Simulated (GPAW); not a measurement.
# H₂ in line between two Sn chains: one junction, four ways to compute it

The conductance of H₂ in line between two Sn chains at zero bias, for electrons of each energy, on one geometry (GPAW), by PBE and DZP basis; PBE and SZP basis; PBE and SZ basis; LDA and DZP basis. SZ, SZP and DZP are atomic-orbital bases of growing size. The atoms stand where they were built, without relaxation. Spin–orbit coupling is left out. Both spins are treated alike.

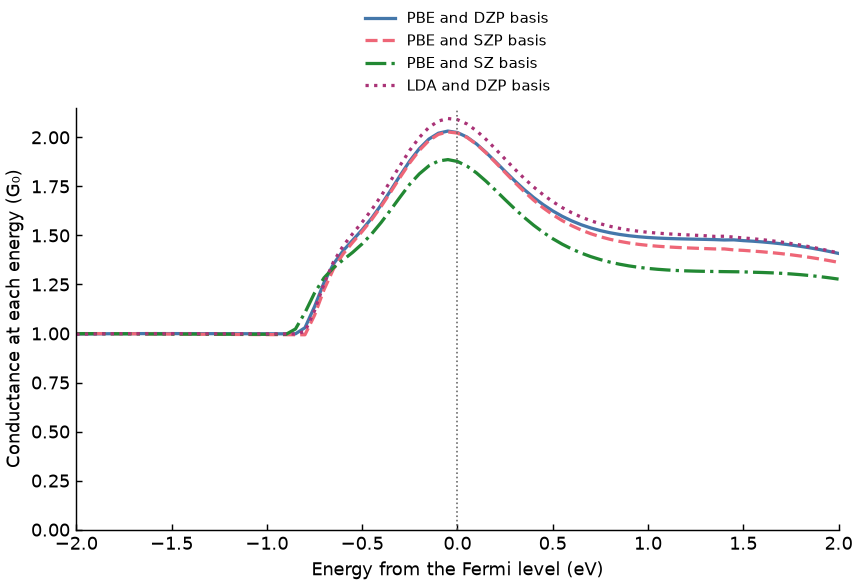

| run | conductance at the Fermi level (G₀ = 2e²/h) |
| --- | --- |
| PBE and DZP basis | 2.02 |
| PBE and SZP basis | 2.02 |
| PBE and SZ basis | 1.88 |
| LDA and DZP basis | 2.09 |

At the Fermi level the conductances lie within 12 % of each other. Over the whole window the curves differ from the first one by 0.03, 0.12 and 0.03 (root mean square). The largest difference from the first one anywhere in the window is 0.16 G₀.

Wall times in the study that this comes from, which may hold more runs than are used here (GPAW, transmission, Sn5H, 12 atoms, k-mesh 1×1×3, transverse mesh 1×1), all on 1 thread of AMD EPYC 9R45 (Zen 5), shared host:

| level | basis | wall time |
| --- | --- | --- |
| PBE, LCAO | dzp | 26 s |
| PBE, LCAO | szp(dzp) | 23 s |
| PBE, LCAO | sz(dzp) | 17 s |
| LDA, LCAO | dzp | 23 s |
